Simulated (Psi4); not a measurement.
SnH5 (charge −1): field calculation

System: SnH5, charge −1, SMILES [H][Sn-]([H])([H])([H])[H].
Method: MP4/LANL2DZ, RHF, in an applied electric field (Psi4 1.11).

The geometry comes from this level: GFN2-xTB.

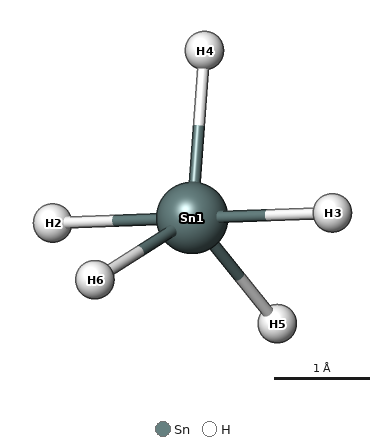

Figure 1. The structure (ball-and-stick view, seen at a tilt; atoms are numbered from 1 in the order of the input). Sticks mark near contacts. Bond lengths as drawn: H–Sn 1.78 to 1.89 Å.

### The input (job.inp)
```
memory 1.6 GB

molecule geom {
  -1 1
  Sn     0.000450    -0.001410     0.000420
  H     -0.020070    -0.006290     1.885790
  H      0.020250     0.010720    -1.888030
  H      1.782780     0.010780     0.018860
  H     -0.902470     1.535970    -0.003420
  H     -0.880950    -1.549760    -0.013620
  symmetry c1
  no_reorient
  no_com
}

set {
  num_frozen_docc 0
  scf_type pk
  perturb_h true
  perturb_with dipole
  perturb_dipole [0.0, 0.001, 0.0]
  r_convergence 1e-09
  basis_guess 3-21G
  s_orthogonalization symmetric
}

energy_value = energy('mp4/LANL2DZ')
```

Launched with:
```bash
psi4 -i job.inp -o job.out -n 1
```

### Output
```
Psi4 1.11 release

  //>>>>>>>>>>>>>>>>>>>>>>>>>>>>>>>>>>>//
  //       Guess SCF, 3-21G Basis      //
  //<<<<<<<<<<<<<<<<<<<<<<<<<<<<<<<<<<<//

   => Loading Basis Set <=

    Name: 3-21G
    Role: ORBITAL
    Keyword: BASIS

         ---------------------------------------------------------
                           SCF Castup computation
         ---------------------------------------------------------
                                   SCF
                              RHF Reference
                        1 Threads,   1525 MiB Core
         ---------------------------------------------------------

  ==> Geometry <==

    Molecular point group: c1
    Full point group: C1

    Geometry (in Angstrom), charge = -1, multiplicity = 1:

       Center              X                  Y                   Z               Mass
    ------------   -----------------  -----------------  -----------------  -----------------
         SN           0.000450000000    -0.001410000000     0.000420000000   119.902201630000
         H           -0.020070000000    -0.006290000000     1.885790000000     1.007825032230
         H            0.020250000000     0.010720000000    -1.888030000000     1.007825032230
         H            1.782780000000     0.010780000000     0.018860000000     1.007825032230
         H           -0.902470000000     1.535970000000    -0.003420000000     1.007825032230
         H           -0.880950000000    -1.549760000000    -0.013620000000     1.007825032230

  Running in c1 symmetry.

  Rotational constants: A =      1.75504  B =      1.40763  C =      1.40661 [cm^-1]
  Rotational constants: A =  52614.68727  B =  42199.69168  C =  42169.12627 [MHz]
  Nuclear repulsion =   74.454708358681415

  Charge       = -1
  Multiplicity = 1
  Electrons    = 56
  Nalpha       = 28
  Nbeta        = 28

  ==> Algorithm <==

  SCF Algorithm Type is PK.
  DIIS enabled.
  MOM disabled.
  Fractional occupation disabled.
  Guess Type is SAD.
  Energy threshold   = 1.00e-08
  Density threshold  = 1.00e-08
  Integral threshold = 1.00e-12

  ==> Primary Basis <==

  Basis Set: 3-21G
    Blend: 3-21G
    Number of shells: 23
    Number of basis functions: 43
    Number of Cartesian functions: 43
    Spherical Harmonics?: false
    Max angular momentum: 2

  ==> Integral Setup <==

  Using in-core PK algorithm.
   Calculation information:
      Number of atoms:                   6
      Number of AO shells:              23
      Number of primitives:             48
      Number of atomic orbitals:        43
      Number of basis functions:        43

      Integral cutoff                 1.00e-12
      Number of threads:                 1

  Performing in-core PK
  Using 895862 doubles for integral storage.
  We computed 38128 shell quartets total.
  Whereas there are 38226 unique shell quartets.

  ==> DiskJK: Disk-Based J/K Matrices <==

    J tasked:                  Yes
    K tasked:                  Yes
    wK tasked:                  No
    Memory [MiB]:             1144
    Schwarz Cutoff:          1E-12

  Perturbing V by 0.001000 mu(y).
    Using symmetric orthogonalization.
  Minimum eigenvalue in the overlap matrix is 1.2678819703E-03.
  Reciprocal condition number of the overlap matrix is 2.9493716595E-04.

  ==> Pre-Iterations <==

  SCF Guess: Superposition of Atomic Densities via on-the-fly atomic UHF (no occupation information).

   -------------------------
    Irrep   Nso     Nmo
   -------------------------
     A         43      43
   -------------------------
    Total      43      43
   -------------------------

  ==> Iterations <==

                        Total Energy        Delta E     RMS |[F,P]|

   @RHF iter SAD: -5994.33716517837547   -5.99434e+03   0.00000e+00
   @RHF iter   1: -5999.07348958807052   -4.73632e+00   1.75881e-02 DIIS/ADIIS
   @RHF iter   2: -5999.46294915664566   -3.89460e-01   2.31131e-03 DIIS/ADIIS
   @RHF iter   3: -5999.46818020659975   -5.23105e-03   2.63561e-04 DIIS/ADIIS
   @RHF iter   4: -5999.46837516317737   -1.94957e-04   4.75901e-05 DIIS
   @RHF iter   5: -5999.46838339723945   -8.23406e-06   6.31850e-06 DIIS
   @RHF iter   6: -5999.46838352708619   -1.29847e-07   6.19719e-07 DIIS
   @RHF iter   7: -5999.46838352831855   -1.23237e-09   1.14805e-07 DIIS
   @RHF iter   8: -5999.46838352837767   -5.91172e-11   2.04015e-08 DIIS
   @RHF iter   9: -5999.46838352837676    9.09495e-13   1.73976e-09 DIIS
  Energy and wave function converged.

  ==> Post-Iterations <==

    Orbital Energies [Eh]
    ---------------------

    Doubly Occupied:

       1A   -1034.968630     2A   -156.030425     3A   -145.179600
       4A   -145.179592     5A   -145.179191     6A    -31.322831
       7A    -26.700737     8A    -26.700711     9A    -26.699133
      10A    -18.865681    11A    -18.865677    12A    -18.864981
      13A    -18.864444    14A    -18.864416    15A     -5.327977
      16A     -3.713897    17A     -3.713869    18A     -3.710021
      19A     -1.198372    20A     -1.198352    21A     -1.198262
      22A     -1.191610    23A     -1.191568    24A     -0.441949
      25A     -0.242464    26A     -0.241286    27A     -0.230631
      28A     -0.090181

    Virtual:

      29A      0.353378    30A      0.354749    31A      0.426208
      32A      0.450928    33A      0.543081    34A      0.569747
      35A      0.570088    36A      0.580765    37A      1.524079
      38A      1.525518    39A      1.529963    40A      1.570711
      41A      1.652598    42A      3.203528    43A    211.060296

    Final Occupation by Irrep:
              A
    DOCC [    28 ]
    NA   [    28 ]
    NB   [    28 ]

  @RHF Final Energy: -5999.46838352837676

   => Energetics <=

    Nuclear Repulsion Energy =             74.4547083586814153
    One-Electron Energy =               -8435.8932063856318564
    Two-Electron Energy =                2361.9701144985729115
    Total Energy =                      -5999.4683835283767621

Computation Completed

  //>>>>>>>>>>>>>>>>>>>>>>>>>>>>>>>>>>>//
  //                SCF                //
  //<<<<<<<<<<<<<<<<<<<<<<<<<<<<<<<<<<<//

   => Loading Basis Set <=

    Name: LANL2DZ
    Role: ORBITAL
    Keyword: BASIS

    !!!  WARNING: ECP capability is in beta. Please check occupations closely.  !!!

         ---------------------------------------------------------
                                   SCF
                              RHF Reference
                        1 Threads,   1525 MiB Core
         ---------------------------------------------------------

  ==> Geometry <==

    Molecular point group: c1
    Full point group: C1

    Geometry (in Angstrom), charge = -1, multiplicity = 1:

       Center              X                  Y                   Z               Mass
    ------------   -----------------  -----------------  -----------------  -----------------
         SN           0.000450000000    -0.001410000000     0.000420000000   119.902201630000
         H           -0.020070000000    -0.006290000000     1.885790000000     1.007825032230
         H            0.020250000000     0.010720000000    -1.888030000000     1.007825032230
         H            1.782780000000     0.010780000000     0.018860000000     1.007825032230
         H           -0.902470000000     1.535970000000    -0.003420000000     1.007825032230
         H           -0.880950000000    -1.549760000000    -0.013620000000     1.007825032230

  Running in c1 symmetry.

  Rotational constants: A =      1.75504  B =      1.40763  C =      1.40661 [cm^-1]
  Rotational constants: A =  52614.68727  B =  42199.69168  C =  42169.12627 [MHz]
  Nuclear repulsion =    7.683815938729959

  Charge       = -1
  Multiplicity = 1
  Electrons    = 10
  Nalpha       = 5
  Nbeta        = 5

  ==> Algorithm <==

  SCF Algorithm Type is PK.
  DIIS enabled.
  MOM disabled.
  Fractional occupation disabled.
  Guess Type is SAD.
  Energy threshold   = 1.00e-08
  Density threshold  = 1.00e-08
  Integral threshold = 1.00e-12

  ==> Primary Basis <==

  Basis Set: LANL2DZ
    Blend: LANL2DZ
    Number of shells: 14
    Number of basis functions: 18
    Number of Cartesian functions: 18
    Spherical Harmonics?: false
    Max angular momentum: 1

  Core potential: LANL2DZ
    Number of shells: 4
    Number of ECP primitives: 20
    Number of ECP core electrons: 46
    Max angular momentum: 3

  Computing basis projection from 3-21G to LANL2DZ

psi4.driver.p4util.exceptions.ValidationError: Projecting from basis (3-21G) with (0) ECP electrons to basis (LANL2DZ) with (46) ECP electrons will be a disaster. Select a compatible cast-up basis with `set guess_basis YOUR_BASIS_HERE`.

Printing out the relevant lines from the Psithon --> Python processed input file:
    core.set_global_option("PERTURB_WITH", "dipole")
    core.set_global_option("PERTURB_DIPOLE", [0.0, 0.001, 0.0])
    core.set_global_option("R_CONVERGENCE", 1e-09)
    core.set_global_option("BASIS_GUESS", "3-21G")
    core.set_global_option("S_ORTHOGONALIZATION", "symmetric")
--> energy_value = energy('mp4/LANL2DZ')

!----------------------------------------------------------------------------------!
!                                                                                  !
!  Projecting from basis (3-21G) with (0) ECP electrons to basis (LANL2DZ) with    !
!     (46) ECP electrons will be a disaster. Select a compatible cast-up basis     !
!     with `set guess_basis YOUR_BASIS_HERE`.                                      !
!                                                                                  !
!----------------------------------------------------------------------------------!

    Psi4 run time: 0:00:00.68
```

### What the run reported

```csv
quantity,value
outcome,refused by the program
hardware,"1 thread of Intel Xeon (Granite Rapids), 64 GiB of memory available, shared host"
```

Settings chosen away from the usual ones: r_convergence set to 1e-09; basis_guess set to 3-21G; s_orthogonalization set to symmetric. The program refused the input: “Projecting from basis (3-21G) with (0) ECP electrons to basis (LANL2DZ) with (46) ECP electrons will be a disaster. Select a compatible cast-up basis with `set guess_basis YOUR_BASIS_HERE`.”

Time and hardware: the Psi4 run behind this (6 atoms in its input) lasted 1.5 s of wall time on one thread of Intel Xeon 6975P-C (Granite Rapids). The machine was shared with other jobs, which can slow a run.
